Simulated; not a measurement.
# Calculations on AlBNH5OClF

## 1. Relaxation

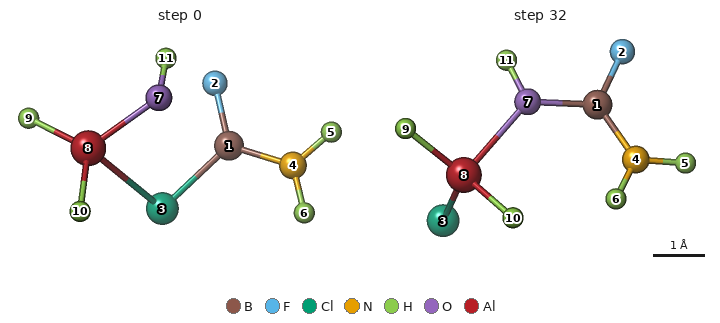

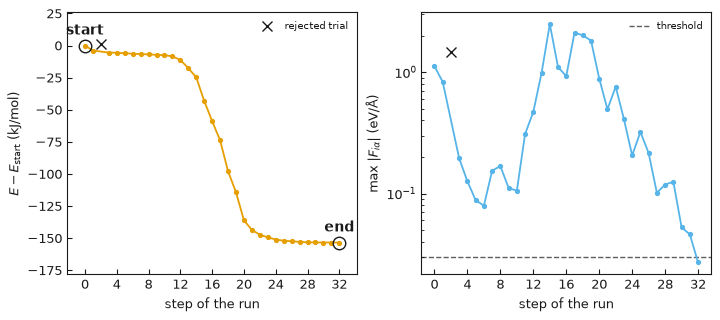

First and last geometry of a relaxation of AlBNH5OClF, with the history of the run. A ball-and-stick model, seen at a tilt.

The run was meant to prepare an end point of a later path (reaction) calculation, from a guessed geometry; whether the relaxed structure still is that end point isn't judged here.

The calculation used RKS BHLYP/def2-SVP.

The input:
```yaml
crystal:
  periodic: [false, false, false]
  atoms:
    - { symbol: B, position_ang: [-0.156058, -0.111421, -0.009749] }
    - { symbol: F, position_ang: [-0.362175, -0.911458, 1.019853] }
    - { symbol: Cl, position_ang: [1.484109, 0.657338, -0.124461] }
    - { symbol: "N", position_ang: [-1.057152, 0.022899, -1.04291] }
    - { symbol: H, position_ang: [-1.960506, -0.417246, -1.024039] }
    - { symbol: H, position_ang: [-0.903191, 0.616602, -1.835873] }
    - { symbol: O, position_ang: [-0.680374, 1.570893, 1.914663] }
    - { symbol: Al, position_ang: [0.918643, 2.215578, 2.02533] }
    - { symbol: H, position_ang: [1.898856, 1.575577, 3.078515] }
    - { symbol: H, position_ang: [1.160294, 3.612139, 1.355047] }
    - { symbol: H, position_ang: [-0.867246, 0.701399, 2.311425] }
basis:
  gaussian: { orbitals: def2-SVP }
hamiltonian:
  xc: { name: BHLYP }
relax:
  f_tol: 0.03
  max_steps: 50
```

Run as
```bash
dft run input.yaml --threads 4 --pin off --max-ram 5120MiB --backend cpu --events-out ev --progress --plain --runs-dir out
```

> Did the run converge, and what did it change?

It converged. The largest move after the best rigid fit is that of Cl3, 1.62 Å. Largest moves by element: Cl 1.62 Å, H 1.50 Å, O 1.21 Å, F 1.16 Å, B 0.98 Å, Al 0.73 Å. Some distances before and after: B1–Cl3 1.815 → 3.952 Å, B1–O7 2.609 → 1.402 Å, Cl3–Al8 2.715 → 2.139 Å, O7–Al8 1.728 → 1.984 Å. New bonds form, among them: B1–O7 (2.61 → 1.40 Å). Bonds break, among them: B1–Cl3 (1.82 → 3.95 Å). Bond angles that change, for instance: O7–Al8–H9 117.9° → 97.9°, O7–Al8–H10 116.6° → 99.0°, Cl3–Al8–H10 98.1° → 114.3°. Over 31 accepted moves (32 points after the start) the energy falls by 153.4 kJ/mol. The largest force component goes from 1.1 to 0.027 eV/Å. The line search rejected the trial step at point 2 of the run, counted from 0. Cost: 72 s on 4 threads of Arm Neoverse V2 (shared host), peak memory 0.28 GiB.

## 2. Relaxation

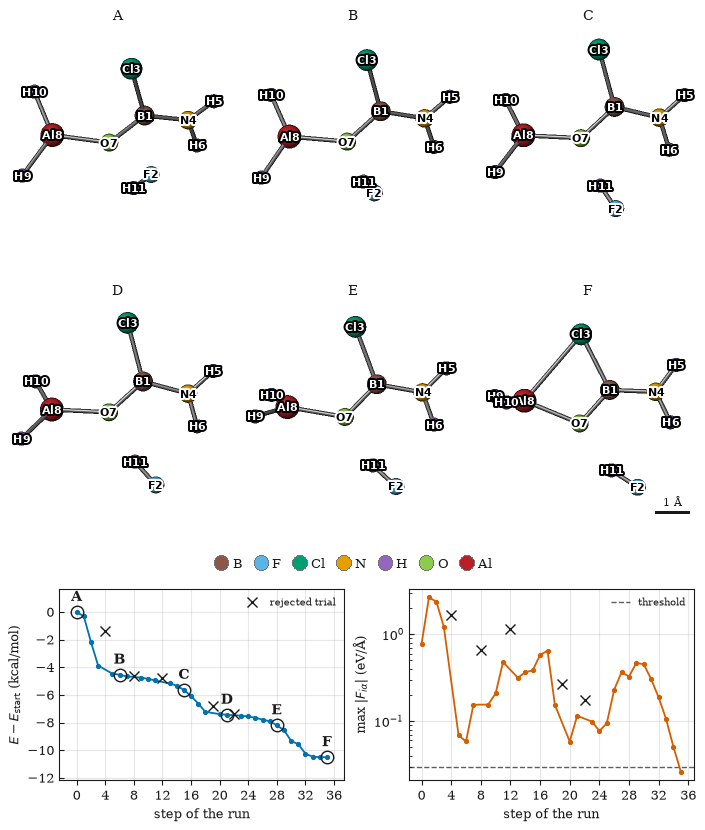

Frames of a relaxation of AlBNH5OClF, marked on the history of the run. Style: ball-and-stick. Shown at a tilt.

The run was meant to prepare an end point of a later path (reaction) calculation, from a guessed geometry; whether the relaxed structure still is that end point isn't judged here.

Level of theory: RKS BHLYP/def2-SVP.

The input:
```yaml
crystal:
  periodic: [false, false, false]
  atoms:
    - { symbol: B, position_ang: [-0.095614, 0.653364, -0.033821] }
    - { symbol: F, position_ang: [-0.243067, -1.304752, 1.563715] }
    - { symbol: Cl, position_ang: [1.526231, 0.255813, -0.704157] }
    - { symbol: "N", position_ang: [-1.228211, 0.340537, -0.77255] }
    - { symbol: H, position_ang: [-1.193209, -0.223169, -1.601309] }
    - { symbol: H, position_ang: [-2.152604, 0.553538, -0.443994] }
    - { symbol: O, position_ang: [-0.14217, 1.378611, 1.136832] }
    - { symbol: Al, position_ang: [0.907737, 2.493423, 1.910439] }
    - { symbol: H, position_ang: [1.009407, 2.339368, 3.467505] }
    - { symbol: H, position_ang: [1.58752, 3.629728, 1.074383] }
    - { symbol: H, position_ang: [-0.500819, -0.584162, 2.070758] }
basis:
  gaussian: { orbitals: def2-SVP }
hamiltonian:
  xc: { name: BHLYP }
relax:
  f_tol: 0.03
  max_steps: 50
```

Command:
```bash
dft run input.yaml --threads 4 --pin off --max-ram 5120MiB --backend cpu --events-out ev --progress --plain --runs-dir out
```

What happens along the run?

The atom that moves furthest after the best rigid fit is H9 (1.98 Å). By element the largest moves are H 1.98 Å, F 1.95 Å, Cl 1.46 Å, N 0.68 Å, Al 0.43 Å, O 0.41 Å. Some distances before and after: Cl3–Al8 3.497 → 2.590 Å, O7–Al8 1.716 → 1.789 Å, B1–Cl3 1.799 → 1.864 Å, B1–O7 1.378 → 1.335 Å. New bonds form, among them: Cl3–Al8 (3.50 → 2.59 Å). Among the angles between lasting bonds that change: B1–O7–Al8 134.8° → 109.5°, Cl3–B1–O7 117.6° → 110.7°, N4–B1–O7 122.9° → 129.4°. Among other motions, torsion angles change about O7–Al8 by about 45°, B1–O7 by about 30°. Over 30 accepted moves (35 points after the start) the energy falls by 10.5 kcal/mol. The largest force component goes from 0.78 to 0.026 eV/Å. The line search rejected the trial steps at points 4, 8, 12, 19, 22 of the run, counted from 0. The run took 78 s on 4 threads of Arm Neoverse V2, with other jobs on the host, peak memory 0.28 GiB. From step 0 to 6: F2 moves most (0.65 Å), energy −4.54 kcal/mol. From step 6 to 15: F2 moves most (0.76 Å), energy −1.10 kcal/mol. From step 15 to 21: F2 moves most (0.70 Å), energy −1.80 kcal/mol. From step 21 to 28: H9 moves most (0.71 Å), energy −0.76 kcal/mol. From step 28 to 35: H9 moves most (0.56 Å), energy −2.31 kcal/mol.

| step | E − E(0), kcal/mol | largest force component, eV/Å | note |
| --- | --- | --- | --- |
| 0 | 0.00 | 0.7752 |  |
| 1 | -0.32 | 2.6605 |  |
| 2 | -2.18 | 2.3824 |  |
| 3 | -3.88 | 1.2300 |  |
| 4 | -1.38 | 1.6833 | rejected |
| 5 | -4.46 | 0.0686 |  |
| 6 | -4.54 | 0.0583 |  |
| 7 | -4.66 | 0.1546 |  |
| 8 | -4.61 | 0.6568 | rejected |
| 9 | -4.75 | 0.1552 |  |
| 10 | -4.84 | 0.2097 |  |
| 11 | -4.95 | 0.4787 |  |
| 13 | -5.17 | 0.3162 |  |
| 14 | -5.33 | 0.3658 |  |
| 15 | -5.64 | 0.3843 |  |
| 17 | -6.62 | 0.6481 |  |
| 18 | -7.23 | 0.1536 |  |
| 19 | -6.84 | 0.2707 | rejected |
| 21 | -7.44 | 0.1152 |  |
| 22 | -7.40 | 0.1751 | rejected |
| 23 | -7.50 | 0.0990 |  |
| 24 | -7.56 | 0.0771 |  |
| 26 | -7.79 | 0.2306 |  |
| 27 | -7.91 | 0.3668 |  |
| 28 | -8.20 | 0.3266 |  |
| 30 | -9.33 | 0.4515 |  |
| 31 | -9.57 | 0.3028 |  |
| 32 | -10.25 | 0.1881 |  |
| 34 | -10.50 | 0.0504 |  |
| 35 | -10.51 | 0.0261 |  |

Limits of the set-up: the start holds two separate molecules, 2.2 Å apart at their closest, whose relative position is a soft coordinate and is computed without a dispersion correction.

## 3. Path

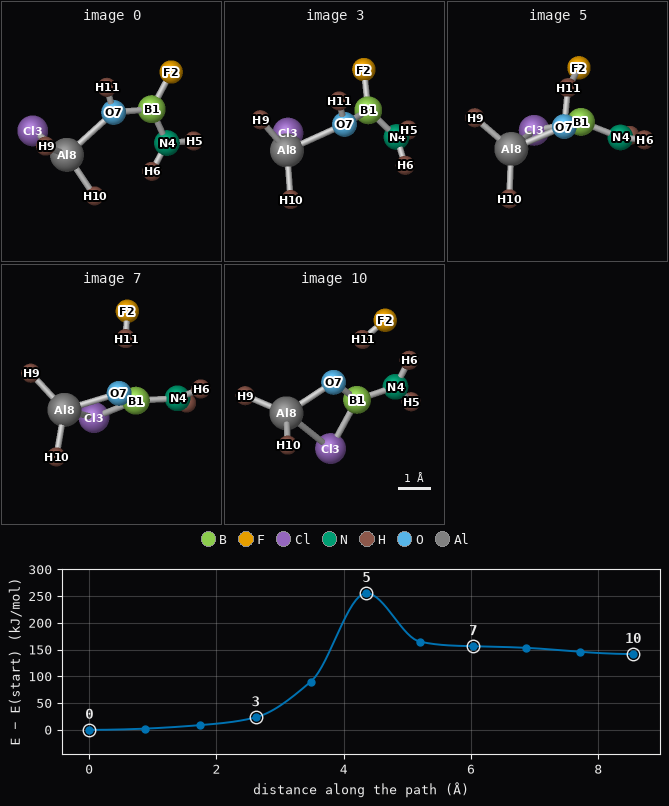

A search for the minimum-energy path of AlBNH₅OClF by the nudged elastic band. Images are numbered from 0 (start) to 10 (end). Style: ball-and-stick. Shown at a tilt.

Method: RKS BHLYP/def2-SVP. Set-up: 9 movable images; climbing image; force threshold 0.03 eV/Å; iteration limit 60; starting path through a guess of the saddle point.

Q: What happens along the path, and what is the barrier?

A: The energy climbs by 255.7 kJ/mol to image 5 and then falls by 113.8 kJ/mol, so the end point sits at +141.8 kJ/mol. Breaking: B1–F2 (1.32 → 1.73 at the top → 3.02 Å), O7–H11 (0.96 → 1.23 at the top → 1.69 Å). Forming: B1–Cl3 (3.95 → 1.92 at the top → 1.86 Å), F2–H11 (2.37 → 1.14 at the top → 0.93 Å). The band converged in 27 iterations, with a climbing image at the top.
